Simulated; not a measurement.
**BH4SClO: molecular dynamics (part 1 of 5)**

System: BH4SClO.
Method: RKS B3LYP-D4/6-31G*.

It belongs to a series of runs on one base structure; here: dynamics from the highest image of the converged band. Figures and captions count atoms from 1; the log counts them from 0 in places.

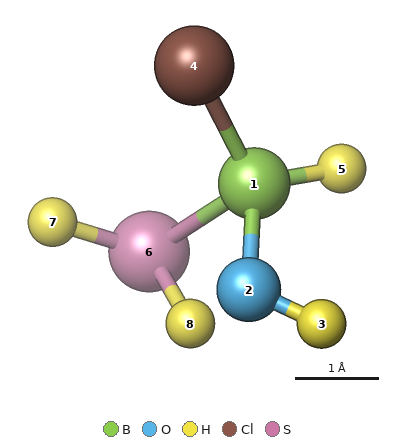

**Figure 1.** The starting structure (ball-and-stick view, seen at a tilt; atoms are numbered from 1 in the order of the input). Bond lengths as drawn: B–Cl 1.81 Å, B–H 1.19 Å, B–O 1.53 Å, B–S 2.08 Å, H–O 0.97 Å and H–S 1.35 to 1.59 Å.

## Summary

| quantity | value |
| --- | --- |
| outcome | finished |
| mean temperature over the second half | 1329 K |
| trajectory | 200 steps, 100 fs |
| ensemble | nve |
| temperature in the input | 300.0 K |
| time step | 0.5 fs |
| potential energy (last step) | −26148.4049 eV |
| mean-field energy (last step) | −26148.2065 eV |
| largest force (length of the vector) (last step) | 1.640 eV/Å |
| hardware | 1 thread of Arm Neoverse V1, 24 GiB of memory available, shared host |
| wall time | 11 min |
| peak memory | 0.17 GiB |

## Remarks

So short a trajectory is not equilibrated.

## Input
```yaml
crystal:
  periodic: [false, false, false]
  atoms:
    - { symbol: B, position_ang: [0.156771, 0.251698, 0.199729] }
    - { symbol: O, position_ang: [-0.092884, -0.18904, 1.641954] }
    - { symbol: H, position_ang: [-0.979839, -0.576869, 1.735932] }
    - { symbol: Cl, position_ang: [1.695788, -0.424233, -0.473851] }
    - { symbol: H, position_ang: [-0.80407, 0.184405, -0.503592] }
    - { symbol: S, position_ang: [0.332503, 2.24147, 0.792946] }
    - { symbol: H, position_ang: [1.650205, 2.212219, 1.088323] }
    - { symbol: H, position_ang: [-0.052973, 1.10815, 1.84446] }
basis:
  gaussian: { orbitals: "6-31G*" }
hamiltonian:
  xc: b3lyp
  dispersion: d4
md:
  timestep: 0.5
  n_steps: 200
  ensemble: nve
  temperature: 300.0
  initial_velocities: maxwell_boltzmann
  seed: 7404
```

Command:
```bash
dft run input.yaml --threads 1 --pin off --max-ram 2048MiB --backend cpu --events-out ev --progress --plain --runs-dir out
```

## The program's output
```
Engine: dft, aarch64-unknown-linux-gnu
Functional definition: B3LYP
  parameter a0 = 0.2
  parameter ax = 0.72
  parameter ac = 0.81
  exchange = (1 - a0 - ax)*slater_x + ax*b88_x + a0*exact_x
  correlation = (1 - ac)*vwn_rpa_c + ac*lyp_c
805 factors; integrals over basis functions are off by at most 7.7e-4 eV
mean field evaluation 1: about -26144.4126 eV, gradient 4.1e1 eV
mean field evaluation 2: about -26139.6663 eV, gradient 6.6e1 eV
mean field evaluation 4: about -26147.3906 eV, gradient 1.7e0 eV
mean field evaluation 8: about -26147.4136 eV, gradient 1.2e-1 eV
mean field evaluation 16: about -26147.4137 eV, gradient 4.6e-5 eV
mean field -26147.41365361 eV, -960.8997284168 hartree, gradient 4.6e-5 eV, S^2 0.000000; 0 other end points of the search recorded, 0 dependent functions left out
the calculation of the forces begins
reference -26147.41388057 eV, -960.8997367572 hartree; 25, 25 occupied and 51, 51 virtual orbitals, 805 factors
md step     0: t =     0.00 fs  T =   300.0 K  F+E_penalty+E_count = -26147.70480411 eV  E_kin = 0.232668 eV  conserved = -26147.47213611 eV  (25 SCF iters)
these checks for a lower state are left out or cut short: starts, cluster_reference, orbital_swaps, neighbouring_geometries, increment
805 factors; integrals over basis functions are off by at most 7.8e-4 eV
mean field -26147.40998483 eV, -960.8995935914 hartree, gradient 1.0e-5 eV, S^2 0.000000; 0 other end points of the search recorded, 0 dependent functions left out
the calculation of the forces begins
reference -26147.41021170 eV, -960.8996019287 hartree; 25, 25 occupied and 51, 51 virtual orbitals, 805 factors
md step     1: t =     0.50 fs  T =   295.6 K  F+E_penalty+E_count = -26147.70136970 eV  E_kin = 0.229253 eV  conserved = -26147.47211714 eV  (30 SCF iters, 3 dispersion substeps)
[... from here on the SCF iterations and repeated set-up lines of each step are left out, up to the last step ...]
md step     2: t =     1.00 fs  T =   282.8 K  F+E_penalty+E_count = -26147.69132917 eV  E_kin = 0.219324 eV  conserved = -26147.47200516 eV  (30 SCF iters, 3 dispersion substeps)
md step     3: t =     1.50 fs  T =   264.0 K  F+E_penalty+E_count = -26147.67655790 eV  E_kin = 0.204738 eV  conserved = -26147.47181959 eV  (30 SCF iters, 3 dispersion substeps)
md step     4: t =     2.00 fs  T =   243.0 K  F+E_penalty+E_count = -26147.66005277 eV  E_kin = 0.188442 eV  conserved = -26147.47161038 eV  (30 SCF iters, 3 dispersion substeps)
md step     5: t =     2.50 fs  T =   224.0 K  F+E_penalty+E_count = -26147.64514603 eV  E_kin = 0.173702 eV  conserved = -26147.47144443 eV  (30 SCF iters, 3 dispersion substeps)
md step     6: t =     3.00 fs  T =   210.3 K  F+E_penalty+E_count = -26147.63448368 eV  E_kin = 0.163107 eV  conserved = -26147.47137696 eV  (30 SCF iters, 3 dispersion substeps)
md step     7: t =     3.50 fs  T =   203.4 K  F+E_penalty+E_count = -26147.62919216 eV  E_kin = 0.157769 eV  conserved = -26147.47142325 eV  (30 SCF iters, 3 dispersion substeps)
md step     8: t =     4.00 fs  T =   202.5 K  F+E_penalty+E_count = -26147.62863892 eV  E_kin = 0.157087 eV  conserved = -26147.47155225 eV  (29 SCF iters, 3 dispersion substeps)
md step     9: t =     4.50 fs  T =   205.3 K  F+E_penalty+E_count = -26147.63089577 eV  E_kin = 0.159192 eV  conserved = -26147.47170328 eV  (30 SCF iters, 3 dispersion substeps)
md step    10: t =     5.00 fs  T =   208.7 K  F+E_penalty+E_count = -26147.63365273 eV  E_kin = 0.161836 eV  conserved = -26147.47181654 eV  (30 SCF iters, 3 dispersion substeps)
md step    11: t =     5.50 fs  T =   210.5 K  F+E_penalty+E_count = -26147.63513625 eV  E_kin = 0.163280 eV  conserved = -26147.47185662 eV  (30 SCF iters, 3 dispersion substeps)
md step    12: t =     6.00 fs  T =   210.0 K  F+E_penalty+E_count = -26147.63467353 eV  E_kin = 0.162855 eV  conserved = -26147.47181876 eV  (30 SCF iters, 3 dispersion substeps)
md step    13: t =     6.50 fs  T =   207.7 K  F+E_penalty+E_count = -26147.63278934 eV  E_kin = 0.161067 eV  conserved = -26147.47172270 eV  (31 SCF iters, 3 dispersion substeps)
md step    14: t =     7.00 fs  T =   205.4 K  F+E_penalty+E_count = -26147.63092810 eV  E_kin = 0.159330 eV  conserved = -26147.47159853 eV  (30 SCF iters, 3 dispersion substeps)
md step    15: t =     7.50 fs  T =   205.7 K  F+E_penalty+E_count = -26147.63099286 eV  E_kin = 0.159516 eV  conserved = -26147.47147714 eV  (30 SCF iters, 3 dispersion substeps)
md step    16: t =     8.00 fs  T =   210.8 K  F+E_penalty+E_count = -26147.63486506 eV  E_kin = 0.163482 eV  conserved = -26147.47138318 eV  (27 SCF iters, 3 dispersion substeps)
md step    17: t =     8.50 fs  T =   222.7 K  F+E_penalty+E_count = -26147.64401352 eV  E_kin = 0.172681 eV  conserved = -26147.47133258 eV  (30 SCF iters, 3 dispersion substeps)
md step    18: t =     9.00 fs  T =   242.3 K  F+E_penalty+E_count = -26147.65923700 eV  E_kin = 0.187905 eV  conserved = -26147.47133184 eV  (30 SCF iters, 3 dispersion substeps)
md step    19: t =     9.50 fs  T =   269.7 K  F+E_penalty+E_count = -26147.68054903 eV  E_kin = 0.209169 eV  conserved = -26147.47138040 eV  (30 SCF iters, 3 dispersion substeps)
md step    20: t =    10.00 fs  T =   303.9 K  F+E_penalty+E_count = -26147.70718667 eV  E_kin = 0.235716 eV  conserved = -26147.47147104 eV  (30 SCF iters, 3 dispersion substeps)
md step    21: t =    10.50 fs  T =   343.2 K  F+E_penalty+E_count = -26147.73772637 eV  E_kin = 0.266135 eV  conserved = -26147.47159144 eV  (30 SCF iters, 3 dispersion substeps)
md step    22: t =    11.00 fs  T =   385.0 K  F+E_penalty+E_count = -26147.77028543 eV  E_kin = 0.298560 eV  conserved = -26147.47172507 eV  (29 SCF iters, 3 dispersion substeps)
md step    23: t =    11.50 fs  T =   426.7 K  F+E_penalty+E_count = -26147.80279484 eV  E_kin = 0.330943 eV  conserved = -26147.47185160 eV  (29 SCF iters, 3 dispersion substeps)
md step    24: t =    12.00 fs  T =   466.0 K  F+E_penalty+E_count = -26147.83333237 eV  E_kin = 0.361385 eV  conserved = -26147.47194758 eV  (29 SCF iters, 3 dispersion substeps)
md step    25: t =    12.50 fs  T =   500.9 K  F+E_penalty+E_count = -26147.86049731 eV  E_kin = 0.388508 eV  conserved = -26147.47198929 eV  (29 SCF iters, 3 dispersion substeps)
md step    26: t =    13.00 fs  T =   531.0 K  F+E_penalty+E_count = -26147.88378058 eV  E_kin = 0.411823 eV  conserved = -26147.47195793 eV  (29 SCF iters, 3 dispersion substeps)
md step    27: t =    13.50 fs  T =   557.0 K  F+E_penalty+E_count = -26147.90384001 eV  E_kin = 0.431991 eV  conserved = -26147.47184932 eV  (29 SCF iters, 3 dispersion substeps)
md step    28: t =    14.00 fs  T =   581.3 K  F+E_penalty+E_count = -26147.92254179 eV  E_kin = 0.450859 eV  conserved = -26147.47168282 eV  (29 SCF iters, 3 dispersion substeps)
md step    29: t =    14.50 fs  T =   607.5 K  F+E_penalty+E_count = -26147.94263361 eV  E_kin = 0.471129 eV  conserved = -26147.47150444 eV  (29 SCF iters, 3 dispersion substeps)
md step    30: t =    15.00 fs  T =   639.1 K  F+E_penalty+E_count = -26147.96700974 eV  E_kin = 0.495631 eV  conserved = -26147.47137830 eV  (29 SCF iters, 3 dispersion substeps)
md step    31: t =    15.50 fs  T =   678.7 K  F+E_penalty+E_count = -26147.99772100 eV  E_kin = 0.526358 eV  conserved = -26147.47136305 eV  (29 SCF iters, 3 dispersion substeps)
md step    32: t =    16.00 fs  T =   726.7 K  F+E_penalty+E_count = -26148.03508791 eV  E_kin = 0.563605 eV  conserved = -26147.47148302 eV  (29 SCF iters, 3 dispersion substeps)
md step    33: t =    16.50 fs  T =   780.9 K  F+E_penalty+E_count = -26148.07732822 eV  E_kin = 0.605613 eV  conserved = -26147.47171516 eV  (29 SCF iters, 3 dispersion substeps)
md step    34: t =    17.00 fs  T =   836.7 K  F+E_penalty+E_count = -26148.12090111 eV  E_kin = 0.648903 eV  conserved = -26147.47199803 eV  (29 SCF iters, 3 dispersion substeps)
md step    35: t =    17.50 fs  T =   888.6 K  F+E_penalty+E_count = -26148.16143719 eV  E_kin = 0.689180 eV  conserved = -26147.47225727 eV  (27 SCF iters, 3 dispersion substeps)
md step    36: t =    18.00 fs  T =   931.5 K  F+E_penalty+E_count = -26148.19487665 eV  E_kin = 0.722444 eV  conserved = -26147.47243268 eV  (29 SCF iters, 3 dispersion substeps)
md step    37: t =    18.50 fs  T =   961.8 K  F+E_penalty+E_count = -26148.21841172 eV  E_kin = 0.745918 eV  conserved = -26147.47249421 eV  (29 SCF iters, 3 dispersion substeps)
md step    38: t =    19.00 fs  T =   978.1 K  F+E_penalty+E_count = -26148.23098070 eV  E_kin = 0.758537 eV  conserved = -26147.47244366 eV  (29 SCF iters, 3 dispersion substeps)
md step    39: t =    19.50 fs  T =   981.2 K  F+E_penalty+E_count = -26148.23325954 eV  E_kin = 0.760949 eV  conserved = -26147.47231049 eV  (29 SCF iters, 3 dispersion substeps)
md step    40: t =    20.00 fs  T =   973.6 K  F+E_penalty+E_count = -26148.22723546 eV  E_kin = 0.755096 eV  conserved = -26147.47213961 eV  (29 SCF iters, 3 dispersion substeps)
md step    41: t =    20.50 fs  T =   958.8 K  F+E_penalty+E_count = -26148.21554810 eV  E_kin = 0.743573 eV  conserved = -26147.47197481 eV  (29 SCF iters, 3 dispersion substeps)
md step    42: t =    21.00 fs  T =   939.9 K  F+E_penalty+E_count = -26148.20082279 eV  E_kin = 0.728974 eV  conserved = -26147.47184836 eV  (28 SCF iters, 3 dispersion substeps)
md step    43: t =    21.50 fs  T =   919.8 K  F+E_penalty+E_count = -26148.18517158 eV  E_kin = 0.713397 eV  conserved = -26147.47177424 eV  (28 SCF iters, 3 dispersion substeps)
md step    44: t =    22.00 fs  T =   900.3 K  F+E_penalty+E_count = -26148.16996427 eV  E_kin = 0.698217 eV  conserved = -26147.47174766 eV  (28 SCF iters, 3 dispersion substeps)
md step    45: t =    22.50 fs  T =   882.1 K  F+E_penalty+E_count = -26148.15586987 eV  E_kin = 0.684116 eV  conserved = -26147.47175391 eV  (28 SCF iters, 3 dispersion substeps)
md step    46: t =    23.00 fs  T =   865.5 K  F+E_penalty+E_count = -26148.14305739 eV  E_kin = 0.671281 eV  conserved = -26147.47177683 eV  (28 SCF iters, 3 dispersion substeps)
md step    47: t =    23.50 fs  T =   850.5 K  F+E_penalty+E_count = -26148.13142052 eV  E_kin = 0.659614 eV  conserved = -26147.47180619 eV  (28 SCF iters, 3 dispersion substeps)
md step    48: t =    24.00 fs  T =   836.7 K  F+E_penalty+E_count = -26148.12073183 eV  E_kin = 0.648894 eV  conserved = -26147.47183762 eV  (28 SCF iters, 3 dispersion substeps)
md step    49: t =    24.50 fs  T =   823.7 K  F+E_penalty+E_count = -26148.11073109 eV  E_kin = 0.638866 eV  conserved = -26147.47186514 eV  (28 SCF iters, 3 dispersion substeps)
md step    50: t =    25.00 fs  T =   811.5 K  F+E_penalty+E_count = -26148.10122998 eV  E_kin = 0.629353 eV  conserved = -26147.47187707 eV  (28 SCF iters, 3 dispersion substeps)
md step    51: t =    25.50 fs  T =   800.0 K  F+E_penalty+E_count = -26148.09230145 eV  E_kin = 0.620446 eV  conserved = -26147.47185501 eV  (28 SCF iters, 3 dispersion substeps)
md step    52: t =    26.00 fs  T =   790.1 K  F+E_penalty+E_count = -26148.08455470 eV  E_kin = 0.612774 eV  conserved = -26147.47178095 eV  (28 SCF iters, 3 dispersion substeps)
md step    53: t =    26.50 fs  T =   783.6 K  F+E_penalty+E_count = -26148.07937707 eV  E_kin = 0.607724 eV  conserved = -26147.47165309 eV  (28 SCF iters, 3 dispersion substeps)
md step    54: t =    27.00 fs  T =   783.2 K  F+E_penalty+E_count = -26148.07891973 eV  E_kin = 0.607421 eV  conserved = -26147.47149883 eV  (28 SCF iters, 3 dispersion substeps)
md step    55: t =    27.50 fs  T =   792.0 K  F+E_penalty+E_count = -26148.08562918 eV  E_kin = 0.614251 eV  conserved = -26147.47137803 eV  (27 SCF iters, 3 dispersion substeps)
md step    56: t =    28.00 fs  T =   812.3 K  F+E_penalty+E_count = -26148.10131856 eV  E_kin = 0.629958 eV  conserved = -26147.47136090 eV  (28 SCF iters, 3 dispersion substeps)
md step    57: t =    28.50 fs  T =   844.1 K  F+E_penalty+E_count = -26148.12610934 eV  E_kin = 0.654618 eV  conserved = -26147.47149111 eV  (28 SCF iters, 3 dispersion substeps)
md step    58: t =    29.00 fs  T =   884.6 K  F+E_penalty+E_count = -26148.15779128 eV  E_kin = 0.686036 eV  conserved = -26147.47175548 eV  (28 SCF iters, 3 dispersion substeps)
md step    59: t =    29.50 fs  T =   928.3 K  F+E_penalty+E_count = -26148.19203644 eV  E_kin = 0.719951 eV  conserved = -26147.47208523 eV  (28 SCF iters, 3 dispersion substeps)
md step    60: t =    30.00 fs  T =   968.4 K  F+E_penalty+E_count = -26148.22346299 eV  E_kin = 0.751078 eV  conserved = -26147.47238476 eV  (29 SCF iters, 3 dispersion substeps)
md step    61: t =    30.50 fs  T =   998.7 K  F+E_penalty+E_count = -26148.24710820 eV  E_kin = 0.774537 eV  conserved = -26147.47257126 eV  (29 SCF iters, 3 dispersion substeps)
md step    62: t =    31.00 fs  T =  1014.9 K  F+E_penalty+E_count = -26148.25971958 eV  E_kin = 0.787117 eV  conserved = -26147.47260283 eV  (29 SCF iters, 3 dispersion substeps)
md step    63: t =    31.50 fs  T =  1016.0 K  F+E_penalty+E_count = -26148.26044864 eV  E_kin = 0.787967 eV  conserved = -26147.47248146 eV  (29 SCF iters, 3 dispersion substeps)
md step    64: t =    32.00 fs  T =  1003.9 K  F+E_penalty+E_count = -26148.25085104 eV  E_kin = 0.778604 eV  conserved = -26147.47224730 eV  (29 SCF iters, 3 dispersion substeps)
md step    65: t =    32.50 fs  T =   983.0 K  F+E_penalty+E_count = -26148.23430090 eV  E_kin = 0.762339 eV  conserved = -26147.47196143 eV  (29 SCF iters, 3 dispersion substeps)
md step    66: t =    33.00 fs  T =   958.5 K  F+E_penalty+E_count = -26148.21505460 eV  E_kin = 0.743365 eV  conserved = -26147.47168994 eV  (29 SCF iters, 3 dispersion substeps)
md step    67: t =    33.50 fs  T =   935.8 K  F+E_penalty+E_count = -26148.19722506 eV  E_kin = 0.725738 eV  conserved = -26147.47148740 eV  (30 SCF iters, 3 dispersion substeps)
md step    68: t =    34.00 fs  T =   918.7 K  F+E_penalty+E_count = -26148.18392822 eV  E_kin = 0.712545 eV  conserved = -26147.47138367 eV  (29 SCF iters, 3 dispersion substeps)
md step    69: t =    34.50 fs  T =   909.6 K  F+E_penalty+E_count = -26148.17680209 eV  E_kin = 0.705423 eV  conserved = -26147.47137920 eV  (29 SCF iters, 3 dispersion substeps)
md step    70: t =    35.00 fs  T =   908.4 K  F+E_penalty+E_count = -26148.17596836 eV  E_kin = 0.704516 eV  conserved = -26147.47145207 eV  (29 SCF iters, 3 dispersion substeps)
md step    71: t =    35.50 fs  T =   913.9 K  F+E_penalty+E_count = -26148.18034676 eV  E_kin = 0.708777 eV  conserved = -26147.47156972 eV  (29 SCF iters, 3 dispersion substeps)
md step    72: t =    36.00 fs  T =   923.8 K  F+E_penalty+E_count = -26148.18813987 eV  E_kin = 0.716437 eV  conserved = -26147.47170263 eV  (29 SCF iters, 3 dispersion substeps)
md step    73: t =    36.50 fs  T =   935.4 K  F+E_penalty+E_count = -26148.19730364 eV  E_kin = 0.725476 eV  conserved = -26147.47182775 eV  (29 SCF iters, 3 dispersion substeps)
md step    74: t =    37.00 fs  T =   946.4 K  F+E_penalty+E_count = -26148.20592523 eV  E_kin = 0.733998 eV  conserved = -26147.47192737 eV  (27 SCF iters, 3 dispersion substeps)
md step    75: t =    37.50 fs  T =   954.8 K  F+E_penalty+E_count = -26148.21252363 eV  E_kin = 0.740540 eV  conserved = -26147.47198394 eV  (29 SCF iters, 3 dispersion substeps)
md step    76: t =    38.00 fs  T =   959.8 K  F+E_penalty+E_count = -26148.21634030 eV  E_kin = 0.744362 eV  conserved = -26147.47197783 eV  (29 SCF iters, 3 dispersion substeps)
md step    77: t =    38.50 fs  T =   961.6 K  F+E_penalty+E_count = -26148.21764459 eV  E_kin = 0.745753 eV  conserved = -26147.47189144 eV  (29 SCF iters, 3 dispersion substeps)
md step    78: t =    39.00 fs  T =   962.2 K  F+E_penalty+E_count = -26148.21797386 eV  E_kin = 0.746251 eV  conserved = -26147.47172318 eV  (29 SCF iters, 3 dispersion substeps)
md step    79: t =    39.50 fs  T =   965.2 K  F+E_penalty+E_count = -26148.22010922 eV  E_kin = 0.748607 eV  conserved = -26147.47150242 eV  (29 SCF iters, 3 dispersion substeps)
md step    80: t =    40.00 fs  T =   975.1 K  F+E_penalty+E_count = -26148.22757508 eV  E_kin = 0.756280 eV  conserved = -26147.47129503 eV  (29 SCF iters, 3 dispersion substeps)
md step    81: t =    40.50 fs  T =   996.0 K  F+E_penalty+E_count = -26148.24361264 eV  E_kin = 0.772428 eV  conserved = -26147.47118425 eV  (29 SCF iters, 3 dispersion substeps)
md step    82: t =    41.00 fs  T =  1029.8 K  F+E_penalty+E_count = -26148.26991676 eV  E_kin = 0.798684 eV  conserved = -26147.47123286 eV  (29 SCF iters, 3 dispersion substeps)
md step    83: t =    41.50 fs  T =  1075.7 K  F+E_penalty+E_count = -26148.30570527 eV  E_kin = 0.834259 eV  conserved = -26147.47144641 eV  (29 SCF iters, 3 dispersion substeps)
md step    84: t =    42.00 fs  T =  1129.4 K  F+E_penalty+E_count = -26148.34765810 eV  E_kin = 0.875894 eV  conserved = -26147.47176419 eV  (29 SCF iters, 3 dispersion substeps)
md step    85: t =    42.50 fs  T =  1184.6 K  F+E_penalty+E_count = -26148.39084673 eV  E_kin = 0.918760 eV  conserved = -26147.47208676 eV  (29 SCF iters, 3 dispersion substeps)
md step    86: t =    43.00 fs  T =  1235.1 K  F+E_penalty+E_count = -26148.43025093 eV  E_kin = 0.957930 eV  conserved = -26147.47232081 eV  (29 SCF iters, 3 dispersion substeps)
md step    87: t =    43.50 fs  T =  1276.2 K  F+E_penalty+E_count = -26148.46220562 eV  E_kin = 0.989794 eV  conserved = -26147.47241142 eV  (29 SCF iters, 3 dispersion substeps)
md step    88: t =    44.00 fs  T =  1306.0 K  F+E_penalty+E_count = -26148.48526433 eV  E_kin = 1.012909 eV  conserved = -26147.47235537 eV  (29 SCF iters, 3 dispersion substeps)
md step    89: t =    44.50 fs  T =  1325.6 K  F+E_penalty+E_count = -26148.50028440 eV  E_kin = 1.028093 eV  conserved = -26147.47219112 eV  (28 SCF iters, 3 dispersion substeps)
md step    90: t =    45.00 fs  T =  1338.2 K  F+E_penalty+E_count = -26148.50984734 eV  E_kin = 1.037866 eV  conserved = -26147.47198173 eV  (28 SCF iters, 3 dispersion substeps)
md step    91: t =    45.50 fs  T =  1348.0 K  F+E_penalty+E_count = -26148.51728127 eV  E_kin = 1.045487 eV  conserved = -26147.47179381 eV  (28 SCF iters, 3 dispersion substeps)
md step    92: t =    46.00 fs  T =  1358.9 K  F+E_penalty+E_count = -26148.52561567 eV  E_kin = 1.053937 eV  conserved = -26147.47167835 eV  (28 SCF iters, 3 dispersion substeps)
md step    93: t =    46.50 fs  T =  1373.4 K  F+E_penalty+E_count = -26148.53677695 eV  E_kin = 1.065120 eV  conserved = -26147.47165696 eV  (27 SCF iters, 3 dispersion substeps)
md step    94: t =    47.00 fs  T =  1391.9 K  F+E_penalty+E_count = -26148.55123169 eV  E_kin = 1.079511 eV  conserved = -26147.47172106 eV  (28 SCF iters, 3 dispersion substeps)
md step    95: t =    47.50 fs  T =  1413.5 K  F+E_penalty+E_count = -26148.56809930 eV  E_kin = 1.096257 eV  conserved = -26147.47184226 eV  (28 SCF iters, 3 dispersion substeps)
md step    96: t =    48.00 fs  T =  1435.9 K  F+E_penalty+E_count = -26148.58558070 eV  E_kin = 1.113593 eV  conserved = -26147.47198724 eV  (28 SCF iters, 3 dispersion substeps)
md step    97: t =    48.50 fs  T =  1456.2 K  F+E_penalty+E_count = -26148.60147481 eV  E_kin = 1.129346 eV  conserved = -26147.47212884 eV  (28 SCF iters, 3 dispersion substeps)
md step    98: t =    49.00 fs  T =  1471.7 K  F+E_penalty+E_count = -26148.61361489 eV  E_kin = 1.141366 eV  conserved = -26147.47224913 eV  (28 SCF iters, 3 dispersion substeps)
md step    99: t =    49.50 fs  T =  1480.0 K  F+E_penalty+E_count = -26148.62018679 eV  E_kin = 1.147856 eV  conserved = -26147.47233095 eV  (28 SCF iters, 3 dispersion substeps)
md step   100: t =    50.00 fs  T =  1479.8 K  F+E_penalty+E_count = -26148.62001834 eV  E_kin = 1.147664 eV  conserved = -26147.47235390 eV  (28 SCF iters, 3 dispersion substeps)
md step   101: t =    50.50 fs  T =  1470.7 K  F+E_penalty+E_count = -26148.61292390 eV  E_kin = 1.140633 eV  conserved = -26147.47229111 eV  (28 SCF iters, 3 dispersion substeps)
```
